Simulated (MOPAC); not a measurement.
**CHOSbSe (SMILES O=[C]1[Se][SbH]1): AM1**

Aim: the vertical ionisation energy of CHOSbSe at AM1, from 2 runs. 

Program for the calculation: MOPAC 23.2.5.

17 further runs of the same task are left out: 1 that didn't finish, 16 set aside as unsound or not needed.

**1. The system as given**

CHOSbSe: 5 atoms, total charge 0, spin state singlet. SMILES: `O=[C]1[Se][SbH]1`. Geometry: optimised at AM1.

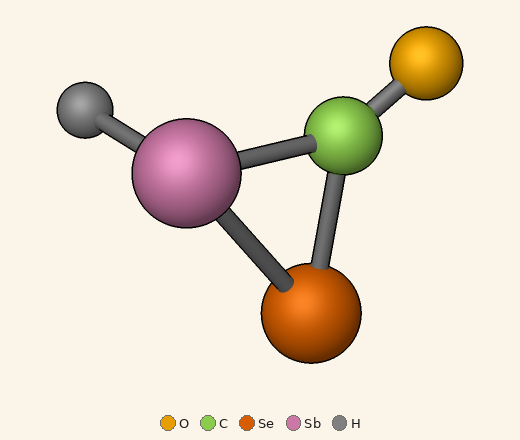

Viewed from a chosen angle; oxygen amber, carbon green, selenium orange, antimony pink, hydrogen grey.

**2. The harmonic vibrations at AM1**

The input, chosbse.mop:

```
AM1 SINGLET FORCE THERMO(200,600,200) THREADS=1 AUX(PRECISION=6)
CHOSbSe, AM1

O      0.931449 +1    -1.559929 +1     0.707976 +1
C      0.214243 +1    -0.640494 +1     0.426756 +1
Se    -1.623960 +1    -0.623530 +1    -0.316534 +1
Sb    -0.100906 +1     1.340003 +1     0.342666 +1
H      0.635708 +1     1.534181 +1    -1.173877 +1
```

The run is started by

```
$ mopac chosbse.mop
```

chosbse.out:

```text
MOPAC v23.2.5
AM1 CALCULATION RESULTS
[...]
           Empirical Formula: C H O Se Sb  =     5 atoms
      MOLECULAR POINT GROUP   :   C1
[...]
 DIPOLE           X         Y         Z       TOTAL
 POINT-CHG.     3.887    -7.159     1.771     8.337
 HYBRID        -1.796     1.527    -2.056     3.128
 SUM            2.091    -5.632    -0.285     6.014
          GRADIENT NORM =   0.00633
[...]
          ZERO POINT ENERGY      10.691 KCAL/MOL
[...]
 FREQUENCY           256.29         C 2 -- Se3         +28.7% (177.9%)      3.1%
[...]
 FREQUENCY           282.10         O 1 -- Sb4         +41.3% ( 86.4%)     41.6%
[...]
 FREQUENCY           567.80         Sb4 -- H 5         +53.4% ( 80.8%)      1.0%
[...]
 FREQUENCY           584.69         C 2 -- Sb4         +31.5% (141.7%)     88.2%
[...]
 FREQUENCY          2133.00         O 1 -- C 2         +52.6% (100.0%)     99.8%
[...]
 FREQUENCY          2429.56         Sb4 -- H 5        +100.0% (100.0%)    100.0%
[...]
   TEMP. (K)   PARTITION FUNCTION   H.O.F.    ENTHALPY  HEAT CAPACITY ENTROPY
                                   KCAL/MOL   CAL/MOLE    CAL/K/MOL  CAL/K/MOL
 298.00  VIB.     0.3432D+01                  1367.2649     9.9802     7.0388
         ROT.     0.3332D+06                   888.2803     2.9808    28.2512
         INT.     0.1144D+07                  2255.5452    12.9610    35.2900
         TRA.     0.3366D+28                  1480.4672     4.9680    42.1950
         TOT.                       16.730    3736.0124    17.9290    77.4850
 200.00  VIB.     0.1683D+01                   514.5204     7.1025     3.6070
         ROT.     0.1832D+06                   596.1613     2.9808    27.0625
[...]
           FORCE CONSTANT IN CARTESIAN COORDINATES (Millidynes/A)
    ATOM   CHEMICAL       X               Y               Z
   NUMBER   SYMBOL  FORCE CONSTANT  FORCE CONSTANT  FORCE CONSTANT
      1       O       18.784410        0.615930        0.294061
      2       C       19.527800        1.640236        1.135567
      3      Se        1.016924        3.384065        0.110739
      4      Sb        2.738524        3.115526        3.619450
      5       H        0.137126        0.183340        3.420656
[...]
 * JOB ENDED NORMALLY *
[...]
```

Wall time 0.08 s (1 thread of Arm Neoverse V2, shared host).

**3. The doublet cation: the energy at AM1**

The input, input.mop:

```
DISP CHARGE=1 UHF 1SCF AM1 AUX(PRECISION=9) THREADS=1
CHOSbSe

O 0.931449 1 -1.559929 1 0.707976 1
C 0.214243 1 -0.640494 1 0.426756 1
Se -1.623960 1 -0.623530 1 -0.316534 1
Sb -0.100906 1 1.340003 1 0.342666 1
H 0.635708 1 1.534181 1 -1.173877 1
```

The run is started by

```
$ mopac input.mop
```

input.out (excerpt; [...] marks lines left out):

```text
MOPAC v23.2.5
AM1 CALCULATION RESULTS
[...]
           Empirical Formula: C H O Se Sb  =     5 atoms
      MOLECULAR POINT GROUP   :   C1
[...]
     SCF FIELD WAS ACHIEVED
[...]
                              SUM =        207.04586 KCAL/MOL = FINAL HEAT OF FORMATION
          TOTAL ENERGY            =       -720.67381 EV
          ELECTRONIC ENERGY       =      -1747.15036 EV
          CORE-CORE REPULSION     =       1026.47654 EV
          COSMO AREA              =        125.24 SQUARE ANGSTROMS
          COSMO VOLUME            =        118.70 CUBIC ANGSTROMS
          IONIZATION POTENTIAL    =         13.748213 EV
          ALPHA SOMO LUMO (EV)    =        -13.888 -6.719
          BETA  SOMO LUMO (EV)    =        -13.748 -8.023
          NO. OF ALPHA ELECTRONS  =         11
          NO. OF BETA  ELECTRONS  =         10
          MOLECULAR WEIGHT        =        229.7283         POINT GROUP:  C1
[...]
                             CARTESIAN COORDINATES
   1    O        0.931449000    -1.559929000     0.707976000
   2    C        0.214243000    -0.640494000     0.426756000
   3   Se       -1.623960000    -0.623530000    -0.316534000
   4   Sb       -0.100906000     1.340003000     0.342666000
   5    H        0.635708000     1.534181000    -1.173877000
           Empirical Formula: C H O Se Sb  =     5 atoms
      MOLECULAR POINT GROUP   :   C1
[...]
              NET ATOMIC CHARGES AND DIPOLE CONTRIBUTIONS
  ATOM NO.   TYPE          CHARGE      No. of ELECS.   s-Pop       p-Pop
    1          O          -0.034137        6.0341     1.90324     4.13090
    2          C          -0.263055        4.2631     1.48220     2.78085
    3         Se           0.430792        5.5692     1.98534     3.58387
    4         Sb           1.010114        3.9899     1.86631     2.12358
    5          H          -0.143714        1.1437     1.14371
 DIPOLE           X         Y         Z       TOTAL
 POINT-CHG.    -2.153     3.486     0.494     4.127
 HYBRID         1.349    -1.997    -1.674     2.934
 SUM           -0.804     1.489    -1.180     2.063
[...]
                    (S**2)  =    0.847685
[...]
 * JOB ENDED NORMALLY *
[...]
```

Wall time 0.02 s (1 thread of Arm Neoverse V2, shared host).

**4. Summary of results**

Level: AM1.

| quantity | value |
| --- | --- |
| run 2, AM1: heat of formation | 16.7 kcal/mol |
| run 2, AM1: lowest harmonic wavenumber | 256 cm⁻¹ |
| run 2, AM1: highest harmonic wavenumber | 2430 cm⁻¹ |
| run 2, AM1: zero-point energy | 44.7 kJ/mol |
| doublet cation: total energy | -26.48427 Eh |
| doublet cation: HOMO energy (over α and β) | -13.75 eV |
| doublet cation: LUMO energy (over α and β) | -8.02 eV |
| doublet cation: heat of formation | 207.0 kcal/mol |
| doublet cation: ⟨S²⟩ | 0.848 |
| vertical ionisation energy (to the doublet cation) | 8.253 eV |

What this shows: Removing an electron at fixed nuclei costs 8.25 eV (190 kcal/mol). All 9 modes (run 2, AM1) are real, so the shape is a minimum at this level.
